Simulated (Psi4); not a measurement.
**SnH3F (SMILES [F][SnH3]) at B3LYP/def2-TZVP (core potential)**

What is the vertical ionisation energy of SnH3F at B3LYP/def2-TZVP (core potential)? 

The results are computed with Psi4 1.11.

8 further runs of the same task are left out: 2 that didn't finish, 6 set aside as unsound or not needed.

**1. The molecule**

The species is SnH3F (5 atoms), meant as a singlet with charge 0. As SMILES, `[F][SnH3]`. Geometry: relaxed at PBE0-D4/def2-TZVP.

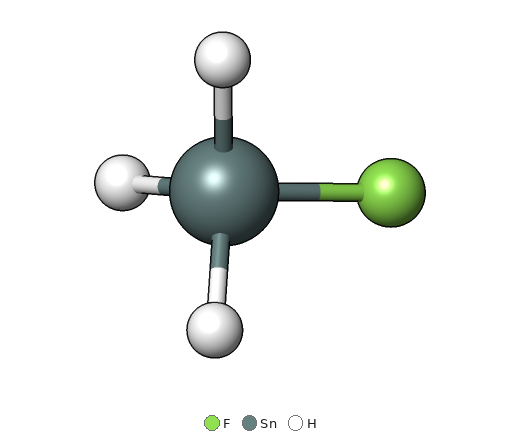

The structure, seen from a chosen angle (fluorine green, tin teal, hydrogen white).

**2. Energy and forces at B3LYP/def2-TZVP (core potential)**

Input file run.py:

```python
import psi4

psi4.set_memory('1600 MB')
psi4.set_num_threads(1)
psi4.core.set_output_file('output.dat', False)

geom = psi4.geometry("""
0 1
F     -2.42829807     1.35739028     1.89917476
Sn     0.18972850    -0.12453295    -0.14928836
H     -0.99853128    -0.10355699    -3.13524461
H      0.60263366    -3.07363954     1.05938047
H      2.72895350     1.80506639     0.24755412
units au
symmetry c1
""")

psi4.set_options({
    'reference': 'rks',
    'puream': True,
    'e_convergence': 1e-09,
    'd_convergence': 1e-08,
    'scf_type': 'pk',
    'dft_radial_points': 99,
    'dft_spherical_points': 590,
})

e_tot, wfn = psi4.gradient("b3lyp/def2-TZVP", return_wfn=True)
psi4.oeprop(wfn, "MAYER_INDICES", "LOWDIN_CHARGES", "WIBERG_LOWDIN_INDICES", title="B3LYP")
print('gradient / Eh bohr^-1')
print(e_tot.np.round(6))
print(f'energy = {wfn.energy():.10f} Eh')
for k, v in sorted(psi4.core.scalar_variables().items()):
    print(f'{k:45s} {v:18.10f}')
```

The run is started by

```bash
python run.py
```

output.dat:

```text
[...]
    !!!  WARNING: ECP capability is in beta. Please check occupations closely.  !!!
[...]
  Running in c1 symmetry.
[...]
  Nuclear repulsion =   80.464982179714667
[...]
  Multiplicity = 1
[...]
  Nalpha       = 17
  Nbeta        = 17
[...]
    Number of basis functions: 99
[...]
 WARNING: Atomic UHF is not converging! Try casting from a smaller basis or call Rob at CCMST.
   -------------------------
[...]
   @RKS iter   1:  -315.87723844213428   -1.31019e+00   7.29032e-03 ADIIS/DIIS
[...]
   @RKS iter  10:  -316.07470026635372   -6.82121e-12   5.79356e-09 DIIS
[...]
    Orbital Energies [Eh]
    ---------------------
    Doubly Occupied:
       1A    -24.624436     2A     -5.123561     3A     -3.466188
       4A     -3.462945     5A     -3.462945     6A     -1.136750
       7A     -1.048451     8A     -1.048451     9A     -1.044483
      10A     -1.044483    11A     -1.027824    12A     -0.539094
      13A     -0.397659    14A     -0.392175    15A     -0.392173
      16A     -0.337028    17A     -0.337023
[...]
  @RKS Final Energy:  -316.07470026635372
   => Energetics <=
    Nuclear Repulsion Energy =             80.4649821797146672
    One-Electron Energy =                -678.2279979504467065
    Two-Electron Energy =                 305.7744903079215533
    DFT Exchange-Correlation Energy =     -24.0861748035431837
    Empirical Dispersion Energy =           0.0000000000000000
    VV10 Nonlocal Energy =                  0.0000000000000000
    Total Energy =                       -316.0747002663537160
[...]
 Multipole Moments:
 ------------------------------------------------------------------------------------
     Multipole            Electronic (a.u.)      Nuclear  (a.u.)        Total (a.u.)
 ------------------------------------------------------------------------------------
 L = 1.  Multiply by 2.5417464519 to convert [e a0] to [Debye]
 Dipole X            :         11.0793343          -10.3086895            0.7706448
 Dipole Y            :         -6.2713101            5.8351159           -0.4361942
 Dipole Z            :         -8.6686595            8.0657507           -0.6029088
 Magnitude           :                                                    1.0712879
[...]
  -Total Gradient:
     Atom            X                  Y                   Z
    ------   -----------------  -----------------  -----------------
       1        0.004709351227    -0.002666032922    -0.003687476607
       2       -0.003923624379     0.002223403063     0.003070716562
       3        0.000531369068    -0.000010086387     0.001333415491
       4       -0.000183129744     0.001310010703    -0.000540211971
       5       -0.001129672261    -0.000858977690    -0.000180254151
[...]
```

Standard output:

```text
gradient / Eh bohr^-1
[[ 4.709e-03 -2.666e-03 -3.687e-03]
 [-3.924e-03  2.223e-03  3.071e-03]
 [ 5.310e-04 -1.000e-05  1.333e-03]
 [-1.830e-04  1.310e-03 -5.400e-04]
 [-1.130e-03 -8.590e-04 -1.800e-04]]
energy = -316.0747002664 Eh
CURRENT ENERGY                                   -316.0747002664
CURRENT REFERENCE ENERGY                         -316.0747002664
DD SOLVATION ENERGY                                 0.0000000000
DFT FUNCTIONAL TOTAL ENERGY                      -316.0747002664
DFT TOTAL ENERGY                                 -316.0747002664
DFT VV10 ENERGY                                     0.0000000000
DFT XC ENERGY                                     -24.0861748035
GRID ELECTRONS ALPHA                               17.0000005321
GRID ELECTRONS BETA                                17.0000005321
GRID ELECTRONS TOTAL                               34.0000010641
NUCLEAR REPULSION ENERGY                           80.4649821797
ONE-ELECTRON ENERGY                              -678.2279979504
PCM POLARIZATION ENERGY                             0.0000000000
PE ENERGY                                           0.0000000000
SCF ITERATION ENERGY                             -316.0747002664
SCF ITERATIONS                                     10.0000000000
SCF TOTAL ENERGY                                 -316.0747002664
TWO-ELECTRON ENERGY                               305.7744903079
XC GRID RADIAL POINTS                              99.0000000000
XC GRID SPHERICAL POINTS                          590.0000000000
XC GRID TOTAL POINTS                           280557.0000000000
```

Wall time 37 s (1 thread of Intel Xeon Platinum 8259CL at 2.50GHz (Skylake/Cascade Lake), shared host); peak memory 0.73 GiB.

**3. The doublet cation at the same level**

Input file input.json:

```json
{
  "schema_name": "qcschema_input",
  "schema_version": 1,
  "molecule": {
    "schema_name": "qcschema_molecule",
    "schema_version": 2,
    "symbols": ["F", "Sn", "H", "H", "H"],
    "geometry": [-2.42829807, 1.35739028, 1.89917476, 0.1897285, -0.12453295, -0.14928836, -0.99853128, -0.10355699, -3.13524461, 0.60263366, -3.07363954, 1.05938047, 2.7289535, 1.80506639, 0.24755412],
    "molecular_charge": 1,
    "molecular_multiplicity": 2,
    "fix_symmetry": "c1",
    "fix_com": true,
    "fix_orientation": true
  },
  "driver": "gradient",
  "model": {
    "method": "b3lyp",
    "basis": "def2-TZVP"
  },
  "keywords": {
    "reference": "uks",
    "puream": true,
    "e_convergence": 1e-09,
    "d_convergence": 1e-08,
    "scf_type": "pk",
    "dft_radial_points": 99,
    "dft_spherical_points": 590,
    "maxiter": 200
  }
}
```

The run is started by

```bash
psi4 --qcschema input.json -n 1 --memory 1600MB
```

stdout:

```text
[...]
    !!!  WARNING: ECP capability is in beta. Please check occupations closely.  !!!
[...]
  Running in c1 symmetry.
[...]
  Nuclear repulsion =   80.464982179714667
[...]
  Multiplicity = 2
[...]
  Nalpha       = 17
  Nbeta        = 16
[...]
    Number of basis functions: 99
[...]
 WARNING: Atomic UHF is not converging! Try casting from a smaller basis or call Rob at CCMST.
   -------------------------
[...]
   @UKS iter   1:  -315.49531150251210   -9.29577e-01   6.43287e-03 ADIIS/DIIS
[...]
   @UKS iter  24:  -315.64282314364476   -4.28031e-11   8.56703e-09 DIIS
[...]
   @S^2 Observed:                7.611330921E-01
[...]
    Orbital Energies [Eh]
    ---------------------
    Alpha Occupied:
       1A    -24.924116     2A     -5.397934     3A     -3.742329
       4A     -3.738419     5A     -3.733923     6A     -1.421250
       7A     -1.326776     8A     -1.321468     9A     -1.319667
      10A     -1.315354    11A     -1.302073    12A     -0.815025
      13A     -0.691015    14A     -0.672196    15A     -0.659841
      16A     -0.634589    17A     -0.591720
    Alpha Virtual:
      18A     -0.271378    19A     -0.256544    20A     -0.196120
      21A     -0.194558    22A     -0.097597    23A     -0.088101
      24A     -0.068058    25A     -0.055707    26A     -0.044719
[...]
  @UKS Final Energy:  -315.64282314364476
   => Energetics <=
    Nuclear Repulsion Energy =             80.4649821797146672
    One-Electron Energy =                -668.9336033705147884
    Two-Electron Energy =                 296.6342930186897888
    DFT Exchange-Correlation Energy =     -23.8084949715343903
    Empirical Dispersion Energy =           0.0000000000000000
    VV10 Nonlocal Energy =                  0.0000000000000000
    Total Energy =                       -315.6428231436447618
[...]
 Multipole Moments:
 ------------------------------------------------------------------------------------
     Multipole            Electronic (a.u.)      Nuclear  (a.u.)        Total (a.u.)
 ------------------------------------------------------------------------------------
 L = 1.  Multiply by 2.5417464519 to convert [e a0] to [Debye]
 Dipole X            :         16.0940921          -15.3475998            0.7464924
 Dipole Y            :         -8.8900730            8.1046575           -0.7854155
 Dipole Z            :        -12.3742792           11.9799189           -0.3943603
 Magnitude           :                                                    1.1531038
[...]
  -Total Gradient:
     Atom            X                  Y                   Z
    ------   -----------------  -----------------  -----------------
       1       -0.001480370411     0.003744785672    -0.000430684638
       2        0.004929192752    -0.040802623400     0.017064139433
       3        0.007506529640     0.009974472368     0.003344538374
       4       -0.003631388625     0.024716878386    -0.009802373246
       5       -0.007319033795     0.002363601862    -0.010179494458
[...]
```

The result, in JSON:

```text
{
 "driver": "gradient",
 "model": {
  "method": "b3lyp",
  "basis": "def2-TZVP"
 },
 "success": true,
 "return_result": [-0.0014803704107484161, 0.003744785672270226, -0.0004306846381142426, 0.004929192752227911, -0.04080262339959995, 0.01706413943251092, 0.007506529640252259, 0.009974472368086032, 0.003344538374230585, -0.003631388624807611, 0.024716878385756966, -0.009802373245662813, -0.0073190337953645684, 0.0023636018619719867, -0.01017949445799381],
 "properties": {
  "calcinfo_nbasis": 99,
  "calcinfo_nmo": 99,
  "calcinfo_nalpha": 17,
  "calcinfo_nbeta": 16,
  "calcinfo_natom": 5,
  "nuclear_repulsion_energy": 80.46498217971467,
  "return_energy": -315.64282314364476,
  "return_gradient": [-0.0014803704107484161, 0.003744785672270226, -0.0004306846381142426, 0.004929192752227911, -0.04080262339959995, 0.01706413943251092, 0.007506529640252259, 0.009974472368086032, 0.003344538374230585, -0.003631388624807611, 0.024716878385756966, -0.009802373245662813, -0.0073190337953645684, 0.0023636018619719867, -0.01017949445799381],
  "scf_one_electron_energy": -668.9336033705148,
  "scf_two_electron_energy": 296.6342930186898,
  "scf_xc_energy": -23.80849497153439,
  "scf_dipole_moment": [0.7464923963073176, -0.7854155359248622, -0.3943602590631361],
  "scf_total_energy": -315.64282314364476,
  "scf_total_gradient": [-0.0014803704107484161, 0.003744785672270226, -0.0004306846381142426, 0.004929192752227911, -0.04080262339959995, 0.01706413943251092, 0.007506529640252259, 0.009974472368086032, 0.003344538374230585, -0.003631388624807611, 0.024716878385756966, -0.009802373245662813, -0.0073190337953645684, 0.0023636018619719867, -0.01017949445799381],
  "scf_iterations": 24
 }
}
```

It took 86 s on 1 thread of Intel Xeon Platinum 8259CL at 2.50GHz (Skylake/Cascade Lake), shared host; peak memory 0.73 GiB.

**4. What came out**

Level: B3LYP/def2-TZVP (core potential).

```
                                          quantity          value
                       singlet SnH3F: total energy  -316.07470 Eh
                      singlet SnH3F: dipole moment         2.72 D
                        singlet SnH3F: HOMO energy       -9.17 eV
                        singlet SnH3F: LUMO energy       -1.10 eV
                      singlet SnH3F: HOMO–LUMO gap        8.08 eV
           singlet SnH3F: largest force on an atom     0.337 eV/Å
                      doublet cation: total energy  -315.64282 Eh
doublet cation: HOMO energy (highest over α and β)      -15.59 eV
 doublet cation: LUMO energy (lowest over α and β)      -14.34 eV
                              doublet cation: ⟨S²⟩          0.761
          doublet cation: largest force on an atom     2.288 eV/Å
vertical ionisation energy (to the doublet cation)      11.752 eV
```

The vertical ionisation energy comes to 11.75 eV (1134 kJ/mol). The largest force (singlet SnH3F) is 0.34 eV/Å: the shape isn't a stationary point for this species at this level. The negative HOMO energy of the first species, 9.17 eV, lies 2.58 eV below that difference.
